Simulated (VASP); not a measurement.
**A VASP study of CdS (Hawleyite) (rev-vdW-DF2): structure first, properties next**

Wanted: the relaxed cell of CdS (Hawleyite) and its properties. The steps: relaxing cell and atoms (rev-vdW-DF2), second relaxation, density, ELF and potential (rev-vdW-DF2), band structure (rev-vdW-DF2), total and projected DOS (rev-vdW-DF2), independent-particle dielectric function (rev-vdW-DF2) and field gradients at the nuclei (rev-vdW-DF2). The start is a cell from a database of measured crystal structures.

Program: VASP 6.6.1. Level of theory: rev-vdW-DF2; plane waves and PAW (Cd, S). Results are calculated unless marked as measured.

## 1. The structure

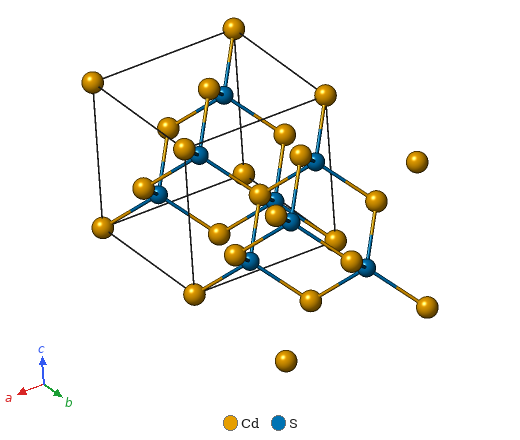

The starting structure, seen from a free direction (cadmium orange, sulfur blue). 1×2×1 cells are drawn. This picture shows the conventional cell, with its axes. Bonds to atoms that aren't drawn are left out. Some periodic images of atoms are drawn too.

Coordinates:

```cif
data_structure
_symmetry_space_group_name_H-M 'P 1'
_symmetry_Int_Tables_number 1
_cell_length_a 4.1246
_cell_length_b 4.1246
_cell_length_c 4.1246
_cell_angle_alpha 60.000
_cell_angle_beta 60.000
_cell_angle_gamma 60.000
_cell_volume 49.62
loop_
_atom_site_label
_atom_site_type_symbol
_atom_site_fract_x
_atom_site_fract_y
_atom_site_fract_z
_atom_site_occupancy
Cd1 Cd 0.00000 0.00000 0.00000 1
S2 S 0.25000 0.25000 0.25000 1
```

## 2. Relaxing cell and atoms (rev-vdW-DF2)

The start need not lie at this functional's minimum. ISIF = 3 frees volume, shape and positions, and EDIFFG sets the threshold on forces and stress at which the search stops. rev-vdW-DF2 revises the exchange of vdW-DF2 for solids. LUSE_VDW switches on a nonlocal correlation term for dispersion.

File INCAR:

```
SYSTEM = CdS
PREC = Accurate
ENCUT = 400
EDIFF = 1E-06
NELM = 100
ISMEAR = 0
SIGMA = 0.05
LREAL = .FALSE.
ALGO = Normal
GGA = MK
AGGAC = 0
LUSE_VDW = .TRUE.
PARAM1 = 0.1234
PARAM2 = 0.711357
ZAB_VDW = -1.8867
LASPH = .TRUE.
NBANDS = 15
LORBIT = 11
LWAVE = .FALSE.
LCHARG = .FALSE.
KPAR = 2
IBRION = 2
NSW = 60
ISIF = 3
EDIFFG = -0.01
```

File POSCAR:

```
CdS
1.0
    0.0000000000      2.9165000000      2.9165000000
    2.9165000000      0.0000000000      2.9165000000
    2.9165000000      2.9165000000      0.0000000000
Cd S
1 1
Direct
    0.0000000000      0.0000000000      0.0000000000
    0.2500000000      0.2500000000      0.2500000000
```

File KPOINTS:

```
Automatic mesh
0
Gamma
7 7 7
0 0 0
```

The projector-augmented-wave data sets are Cd and S (PBE family, release 64).

The run is started by

```sh
$ mpirun -np 2 vasp_std
```

The log of the run:

```text
[banner, memory and clock lines left out]
running    2 mpi-ranks, on    1 nodes
 distrk:  each k-point on    1 cores,    2 groups
 distr:  one band on    1 cores,    1 groups

 POSCAR found type information on POSCAR CdS
 POSCAR found :  2 types and       2 ions
|                                                                             |
|               ----> ADVICE to this user running VASP <----                  |
|                                                                             |
|     You have switched on vdW-DFT.                                           |
|     This routine was written and supplied by Jiri Klimes. We recommend      |
|     that you carefully read and cite the following publications:            |
|       J. Klimes, D.R. Bowler, A. Michelides                                 |
|          J. Phys.: Cond Matt. 22 022201 (2010)                              |
|       J. Klimes, D.R. Bowler, A. Michelides                                 |
|          Phys. Rev. B. 83, 195131 (2011)                                    |
|     and references therein.                                                 |
|                                                                             |

|                                                                             |
|               ----> ADVICE to this user running VASP <----                  |
|                                                                             |
|     You enforced a specific xc type in the INCAR file but a different       |
|     [... a line on the potential file left out ...]
|     I HOPE YOU KNOW WHAT YOU ARE DOING!                                     |
|                                                                             |

 LDA part: xc-table for (Slater+PW92), standard interpolation
 POSCAR, INCAR and KPOINTS ok, starting setup
 FFT: planning ... GRIDC
 FFT: planning ... GRID_SOFT
 FFT: planning ... GRID
 WAVECAR not read
 entering main loop
       N       E                     dE             d eps       ncg     rms          rms(c)
DAV:   1     0.101440507394E+03    0.10144E+03   -0.78706E+03   608   0.888E+02
DAV:   2     0.112353125666E+01   -0.10032E+03   -0.96184E+02   761   0.248E+02
DAV:   3    -0.244716415992E+01   -0.35707E+01   -0.35666E+01   705   0.493E+01
DAV:   4    -0.246883389545E+01   -0.21670E-01   -0.21667E-01   810   0.376E+00
DAV:   5    -0.246912993611E+01   -0.29604E-03   -0.29604E-03   684   0.415E-01    0.788E+00
DAV:   6    -0.194898855219E+01    0.52014E+00   -0.90135E-01   886   0.125E+01    0.631E+00
DAV:   7    -0.193211693101E+01    0.16872E-01   -0.18982E-01   712   0.317E+00    0.320E+00
DAV:   8    -0.193094396967E+01    0.11730E-02   -0.17240E-02   677   0.176E+00    0.282E-01
DAV:   9    -0.193061029444E+01    0.33368E-03   -0.19625E-03   775   0.692E-01    0.651E-02
DAV:  10    -0.193066199131E+01   -0.51697E-04   -0.20321E-04   677   0.143E-01    0.637E-02
DAV:  11    -0.193068859223E+01   -0.26601E-04   -0.45507E-05   705   0.712E-02    0.144E-02
DAV:  12    -0.193068327661E+01    0.53156E-05   -0.19008E-05   858   0.566E-02    0.774E-03
DAV:  13    -0.193068341578E+01   -0.13917E-06   -0.14936E-06   645   0.902E-03
   1 F= -.19306834E+01 E0= -.19306834E+01  d E =-.193068E+01
 curvature:   0.00 expect dE= 0.000E+00 dE for cont linesearch  0.000E+00
 trial: gam= 0.00000 g(F)=  0.101E-47 g(S)=  0.156E-01 ort = 0.000E+00 (trialstep = 0.100E+01)
 search vector abs. value=  0.156E-01
 bond charge predicted
       N       E                     dE             d eps       ncg     rms          rms(c)
DAV:   1    -0.212217886544E+01   -0.19150E+00   -0.35816E+00   642   0.238E+01    0.354E+00
DAV:   2    -0.195527656723E+01    0.16690E+00   -0.36562E-01   698   0.888E+00    0.125E+00
DAV:   3    -0.193755150776E+01    0.17725E-01   -0.40381E-02   754   0.231E+00    0.107E+00
DAV:   4    -0.193548642502E+01    0.20651E-02   -0.25192E-03   621   0.441E-01    0.240E-01
DAV:   5    -0.193532850884E+01    0.15792E-03   -0.39529E-04   817   0.303E-01    0.529E-02
DAV:   6    -0.193532488853E+01    0.36203E-05   -0.70754E-05   600   0.108E-01    0.343E-02
DAV:   7    -0.193532635971E+01   -0.14712E-05   -0.34779E-06   670   0.160E-02    0.864E-03
DAV:   8    -0.193532633196E+01    0.27749E-07   -0.10250E-06   349   0.144E-02
   2 F= -.19353263E+01 E0= -.19353263E+01  d E =-.464292E-02
 trial-energy change:   -0.004643  1 .order   -0.004854   -0.015558    0.005850
 step:   0.7147(harm=  0.7267)  dis= 0.00000  next Energy=    -1.936166 (dE=-0.548E-02)
 bond charge predicted
       N       E                     dE             d eps       ncg     rms          rms(c)
DAV:   1    -0.195161917909E+01   -0.16293E-01   -0.28901E-01   642   0.661E+00    0.936E-01
DAV:   2    -0.193761878821E+01    0.14000E-01   -0.31617E-02   698   0.267E+00    0.323E-01
DAV:   3    -0.193627968779E+01    0.13391E-02   -0.33790E-03   747   0.638E-01    0.268E-01
DAV:   4    -0.193616268520E+01    0.11700E-03   -0.19897E-04   607   0.141E-01    0.625E-02
DAV:   5    -0.193615503609E+01    0.76491E-05   -0.25947E-05   817   0.799E-02    0.183E-02
DAV:   6    -0.193615632800E+01   -0.12919E-05   -0.53609E-06   614   0.271E-02    0.819E-03
DAV:   7    -0.193615622867E+01    0.99333E-07   -0.27228E-07   342   0.393E-03
   3 F= -.19361562E+01 E0= -.19361562E+01  d E =-.547281E-02
 curvature:  -0.36 expect dE=-0.721E-06 dE for cont linesearch -0.721E-06
 trial: gam=-0.01117 g(F)=  0.642E-46 g(S)=  0.199E-05 ort = 0.176E-03 (trialstep = 0.943E+00)
 search vector abs. value=  0.354E-09
 reached required accuracy - stopping structural energy minimisation
```

Wall time 41 s (2 MPI ranks of AMD EPYC 9R45, shared host); peak memory 0.58 GiB.

Lines that name or quote the potential files are left out of all logs, and their timing lines are given in words.

From OUTCAR (step 2):

```text
ion  position               nearest neighbor table
   1  0.000  0.000  0.000-   2 2.53   2 2.53   2 2.53   2 2.53
   2  0.250  0.250  0.250-   1 2.53   1 2.53   1 2.53   1 2.53

  LATTYP: Found a face centered cubic cell.
 ALAT       =     5.8330000000

 Subroutine GETGRP returns: Found 24 space group operations
 (whereof 24 operations were pure point group operations)

The static configuration has the point symmetry T_d .

 Found     20 irreducible k-points:

   k-points           NKPTS =     20   k-points in BZ     NKDIM =     20   number of bands    NBANDS=     15

   dimension x,y,z NGX =    28 NGY =   28 NGZ =   28
   dimension x,y,z NGXF=    56 NGYF=   56 NGZF=   56

   ENCUT  =  400.0 eV  29.40 Ry    5.42 a.u.   6.73  6.73  6.73*2*pi/ulx,y,z

   NELECT =      18.0000    total number of electrons

 k-points in reciprocal lattice and weights: Automatic mesh
   0.00000000  0.00000000  0.00000000       0.003
   0.14285714  0.00000000  0.00000000       0.023
   0.28571429  0.00000000  0.00000000       0.023
   0.42857143  0.00000000  0.00000000       0.023
   0.14285714  0.14285714  0.00000000       0.017
   0.28571429  0.14285714  0.00000000       0.070
   0.42857143  0.14285714  0.00000000       0.070
  -0.42857143  0.14285714  0.00000000       0.070
  -0.28571429  0.14285714  0.00000000       0.070
[...]
-0.42857143  0.42857143  0.14285714       0.070
  -0.28571429  0.42857143  0.14285714       0.070

 average (electrostatic) potential at core
       1 -39.5038       2 -89.3876

 E-fermi :   1.2529

 k-point     1 :       0.0000    0.0000    0.0000
  band No.  band energies     occupation
    ...
      5      -6.2162      2.00000
      6      -6.2162      2.00000
      7       1.0089      2.00000
      8       1.0089      2.00000
      9       1.0089      2.00000
     10       1.9526      0.00000
     11       7.4981      0.00000
     12       7.4981      0.00000
     13       7.4981      0.00000
     14      12.1259      0.00000
    ...

 k-point     2 :       0.1429    0.0000    0.0000
  band No.  band energies     occupation
    ...
      5      -6.2178      2.00000
      6      -6.2178      2.00000
      7      -0.2387      2.00000
      8       0.8593      2.00000
      9       0.8593      2.00000
     10       2.9668      0.00000
     11       7.1683      0.00000
     12       7.7392      0.00000
     13       7.7392      0.00000
     14      11.7395      0.00000
    ...

 k-point     3 :       0.2857    0.0000    0.0000
  band No.  band energies     occupation
    ...
      5      -6.2084      2.00000
      6      -6.2084      2.00000
      7      -1.8598      2.00000
      8       0.5496      2.00000
      9       0.5496      2.00000
     10       3.7367      0.00000
     11       7.3137      0.00000
     12       8.0190      0.00000
     13       8.0191      0.00000
     14      11.7265      0.00000
    ...

Total vdW correction in eV:      3.4047350

  Total        0.0052403      0.0052403      0.0052403     -0.0000000      0.0000000      0.0000000
  in kB        0.1652250      0.1652250      0.1652250     -0.0000000      0.0000000      0.0000000
  external PRESSURE =       0.1652250 kB  Pullay stress =       0.0000000 kB

  energy-cutoff  :      400.00
  volume of cell :       50.81
      direct lattice vectors                 reciprocal lattice vectors
     0.000000000  2.939812464  2.939812464    -0.170078876  0.170078876  0.170078876
     2.939812464  0.000000000  2.939812464     0.170078876 -0.170078876  0.170078876
     2.939812464  2.939812464 -0.000000000     0.170078876  0.170078876 -0.170078876

 POSITION                                       TOTAL-FORCE (eV/Angst)
 -----------------------------------------------------------------------------------
      0.00000      0.00000      0.00000        -0.000000     -0.000000     -0.000000
      1.46991      1.46991      1.46991         0.000000      0.000000      0.000000
 -----------------------------------------------------------------------------------
    total drift:                                0.000000      0.000000      0.000000

  FREE ENERGIE OF THE ION-ELECTRON SYSTEM (eV)
  ---------------------------------------------------
  free  energy   TOTEN  =        -1.9361562287 eV

  energy  without entropy=       -1.9361562287  energy(sigma->0) =       -1.93615623

Total vdW correction in eV:      3.4047215

 reached required accuracy - stopping structural energy minimisation

 total charge
# of ion       s       p       d       tot
------------------------------------------
    1        0.427   0.315   9.557  10.298
    2        1.329   2.380   0.000   3.709
--------------------------------------------------
tot          1.756   2.694   9.557  14.007

[... 3 further parts left out ...]
```

CONTCAR:

```
CdS
   1.00000000000000
     0.0000000000000000    2.9398124639533774    2.9398124639533774
     2.9398124639533774    0.0000000000000000    2.9398124639533774
     2.9398124639533774    2.9398124639533774   -0.0000000000000000
  Cd              S
     1     1
Direct
     0.0000000000000000    0.0000000000000000    0.0000000000000000
     0.2500000000000000    0.2500000000000000    0.2500000000000000
```

The gap is read on the k-mesh alone, so it is an upper bound where the band edges lie off the mesh. The PAW data sets were made with PBE, which is usual practice but a small mismatch for other functionals. The run keeps the 24 symmetry operations of its start, so it cannot find a distortion of lower symmetry.

The steps of the relaxation:

| step | energy less that of the first step (eV) | largest force (eV/Å) | pressure (GPa) | volume (Å³) |
| --- | --- | --- | --- | --- |
| 1 | 0.0000 | 0.0000 | 1.50 | 49.62 |
| 2 | -0.0046 | 0.0000 | -0.54 | 51.30 |
| 3 | -0.0055 | 0.0000 | 0.02 | 50.81 |

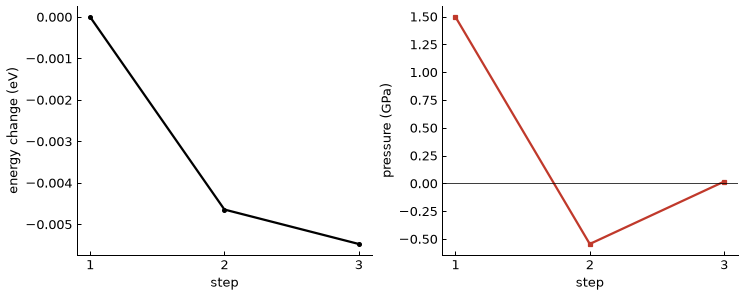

Energy and pressure along the relaxation.

| conventional cell, symmetrised | before | after | change |
| --- | --- | --- | --- |
| a (Å) | 5.833 | 5.880 | +0.8 % |
| b (Å) | 5.833 | 5.880 | +0.8 % |
| c (Å) | 5.833 | 5.880 | +0.8 % |
| volume (Å³/atom) | 24.81 | 25.41 | +2.4 % |

Final coordinates:

```xyz
2
Lattice="0.0000 2.9398 2.9398 2.9398 0.0000 2.9398 2.9398 2.9398 0.0000" Properties=species:S:1:pos:R:3 pbc="T T T"
Cd    0.0000    0.0000    0.0000
S     1.4699    1.4699    1.4699
```

Numbers from this step:

| Item | Value |
| --- | --- |
| electrons | 18 |
| bands | 15 |
| irreducible k-points | 20 |
| symmetry operations | 24 |
| free energy (TOTEN) | -1.936 eV |
| Fermi energy | 1.253 eV |
| pressure | 0.01652 GPa |
| metallic | no |
| valence top at k | 0, 0, 0 |
| conduction bottom at k | 0, 0, 0 |
| least direct gap at k | 0, 0, 0 |
| SCF cycles over all ionic steps | 28 |
| gap on the k-mesh | 0.9437 eV |
| least direct gap on the k-mesh | 0.9437 eV |

It ends with forces that vanish by symmetry and a pressure of 0.02 GPa. The volume lies +2.4 % from that of the database's start.

## 3. Second relaxation

The basis stayed that of the start cell while the cell moved. A rerun from the cell reached resets it; the error of the finite cutoff stays.

INCAR is that of step 2.

File POSCAR:

```
CdS
1.0
    0.0000000000      2.9398124640      2.9398124640
    2.9398124640      0.0000000000      2.9398124640
    2.9398124640      2.9398124640      0.0000000000
Cd S
1 1
Direct
    0.0000000000      0.0000000000      0.0000000000
    0.2500000000      0.2500000000      0.2500000000
```

KPOINTS is that of step 2.

The run is started by

```sh
$ mpirun -np 2 vasp_std
```

The log of the run:

```text
[banner, memory and clock lines left out]
running    2 mpi-ranks, on    1 nodes
 distrk:  each k-point on    1 cores,    2 groups
 distr:  one band on    1 cores,    1 groups

 POSCAR found type information on POSCAR CdS
 POSCAR found :  2 types and       2 ions
 [... a notice as in an earlier step ...]

 [... a notice as in an earlier step ...]

 LDA part: xc-table for (Slater+PW92), standard interpolation
 POSCAR, INCAR and KPOINTS ok, starting setup
 FFT: planning ... GRIDC
 FFT: planning ... GRID_SOFT
 FFT: planning ... GRID
 WAVECAR not read
 entering main loop
       N       E                     dE             d eps       ncg     rms          rms(c)
DAV:   1     0.100908075453E+03    0.10091E+03   -0.78371E+03   600   0.885E+02
DAV:   2     0.129877510489E+01   -0.99609E+02   -0.95457E+02   740   0.249E+02
DAV:   3    -0.245607057997E+01   -0.37548E+01   -0.37463E+01   726   0.506E+01
DAV:   4    -0.248008266155E+01   -0.24012E-01   -0.24009E-01   768   0.395E+00
DAV:   5    -0.248040262940E+01   -0.31997E-03   -0.31996E-03   726   0.430E-01    0.747E+00
DAV:   6    -0.195709913574E+01    0.52330E+00   -0.91526E-01   879   0.123E+01    0.605E+00
DAV:   7    -0.194099377190E+01    0.16105E-01   -0.18119E-01   726   0.311E+00    0.311E+00
DAV:   8    -0.193974242805E+01    0.12513E-02   -0.16075E-02   691   0.168E+00    0.259E-01
DAV:   9    -0.193943098911E+01    0.31144E-03   -0.17887E-03   747   0.643E-01    0.617E-02
DAV:  10    -0.193949023289E+01   -0.59244E-04   -0.19977E-04   649   0.136E-01    0.664E-02
DAV:  11    -0.193951772698E+01   -0.27494E-04   -0.45387E-05   684   0.690E-02    0.136E-02
DAV:  12    -0.193951224629E+01    0.54807E-05   -0.17262E-05   858   0.528E-02    0.736E-03
DAV:  13    -0.193951237709E+01   -0.13080E-06   -0.14789E-06   611   0.853E-03
   1 F= -.19395124E+01 E0= -.19395124E+01  d E =-.193951E+01
 curvature:   0.00 expect dE= 0.000E+00 dE for cont linesearch  0.000E+00
 trial: gam= 0.00000 g(F)=  0.155E-47 g(S)=  0.478E-05 ort = 0.000E+00 (trialstep = 0.100E+01)
 search vector abs. value=  0.478E-05
 reached required accuracy - stopping structural energy minimisation
```

Wall time 16 s (2 MPI ranks); peak memory 0.57 GiB; 31 s of CPU time.

Parts of OUTCAR (step 3):

```text
  LATTYP: Found a face centered cubic cell.
 ALAT       =     5.8796249280

The static configuration has the point symmetry T_d .

 Found     20 irreducible k-points:

   ENCUT  =  400.0 eV  29.40 Ry    5.42 a.u.   6.78  6.78  6.78*2*pi/ulx,y,z

   NELECT =      18.0000    total number of electrons

 E-fermi :   1.2528

 k-point     1 :       0.0000    0.0000    0.0000
  band No.  band energies     occupation
    ...
      5      -6.2178      2.00000
      6      -6.2178      2.00000
      7       1.0089      2.00000
      8       1.0089      2.00000
      9       1.0089      2.00000
     10       1.9527      0.00000
     11       7.4980      0.00000
     12       7.4980      0.00000
     13       7.4980      0.00000
     14      12.1261      0.00000
    ...

 k-point     2 :       0.1429    0.0000    0.0000
  band No.  band energies     occupation
    ...
      5      -6.2183      2.00000
      6      -6.2183      2.00000
      7      -0.2386      2.00000
      8       0.8594      2.00000
      9       0.8594      2.00000
     10       2.9670      0.00000
     11       7.1683      0.00000
     12       7.7392      0.00000
     13       7.7392      0.00000
     14      11.7394      0.00000
    ...

Total vdW correction in eV:      3.4047433

  Total        0.0081259      0.0081259      0.0081259     -0.0000000     -0.0000000      0.0000000
  in kB        0.2562086      0.2562086      0.2562086     -0.0000000     -0.0000000      0.0000000
  external PRESSURE =       0.2562086 kB  Pullay stress =       0.0000000 kB

  energy-cutoff  :      400.00
  volume of cell :       50.81
      direct lattice vectors                 reciprocal lattice vectors
     0.000000000  2.939812464  2.939812464    -0.170078876  0.170078876  0.170078876
     2.939812464  0.000000000  2.939812464     0.170078876 -0.170078876  0.170078876
     2.939812464  2.939812464  0.000000000     0.170078876  0.170078876 -0.170078876

 POSITION                                       TOTAL-FORCE (eV/Angst)
 -----------------------------------------------------------------------------------
      0.00000      0.00000      0.00000        -0.000000      0.000000     -0.000000
      1.46991      1.46991      1.46991         0.000000     -0.000000      0.000000
 -----------------------------------------------------------------------------------
    total drift:                                0.000000      0.000000      0.000000

  FREE ENERGIE OF THE ION-ELECTRON SYSTEM (eV)
  ---------------------------------------------------
  free  energy   TOTEN  =        -1.9395123771 eV

  energy  without entropy=       -1.9395123771  energy(sigma->0) =       -1.93951238

Total vdW correction in eV:      3.4047422

 total charge
# of ion       s       p       d       tot
------------------------------------------
    1        0.427   0.315   9.558  10.299
    2        1.329   2.380   0.000   3.709
--------------------------------------------------
tot          1.756   2.695   9.558  14.008

[... 5 parts as in an earlier step ...]

[... 6 further parts left out ...]
```

CONTCAR:

```
CdS
   1.00000000000000
     0.0000000000000000    2.9398124640000001    2.9398124640000001
     2.9398124640000001    0.0000000000000000    2.9398124640000001
     2.9398124640000001    2.9398124640000001    0.0000000000000000
  Cd              S
     1     1
Direct
     0.0000000000000000    0.0000000000000000    0.0000000000000000
     0.2500000000000000    0.2500000000000000    0.2500000000000000
```

Little changed from the start: no atom moved by 0.005 Å and no cell edge by 0.1 %.

Numbers from this step:

* free energy (TOTEN): -1.940 eV
* pressure: 0.02562 GPa
* SCF cycles over all ionic steps: 13
* gap on the k-mesh: 0.9438 eV
* least direct gap on the k-mesh: 0.9438 eV

It ends with forces that vanish by symmetry and a pressure of 0.03 GPa. The volume moved by under 0.01 %: the run met its threshold at the first step.

(Part 1 of 3 ends here.)

[Lines on the potential files, build, host, timing and source positions are cut from VASP's logs without a mark.]

[Logs are printed without paths, hosts, clocks, repeated set-up lines and the standing remarks that a program may print on its own settings, such as how far it seeks lower states.]

[Hosts, paths, dates, database ids (printed as entryN), source tags and the programs' standing remarks are cut or masked in the printed files.]

[A measured line is paired with the nearest computed mode of its activity, which favours agreement.]

[In band tables of VASP the shares of atoms and orbitals are scaled to a sum of 1 inside the atoms' spheres.]
